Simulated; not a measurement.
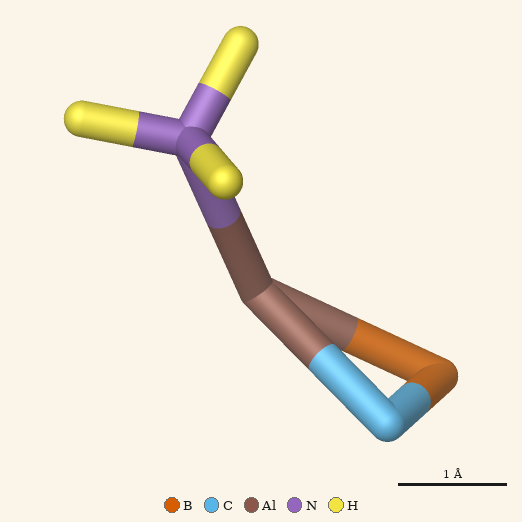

Figure made from data computed with an electronic-structure code.

Stick drawing of a structure.

Identify the structure.

It has 7 atoms: 1 carbon, 3 hydrogen, 1 aluminium, 1 boron and 1 nitrogen (CH₃AlBN). This geometry has C1 symmetry. Coordination, clear cases only: 1 N tetrahedral.

A run of the PBE0-D4/def2-TZVP calculation behind this (7 atoms in its input) took 60 s on 2 threads of Intel Xeon Platinum 8259CL. The host was shared, and the program was a development build.
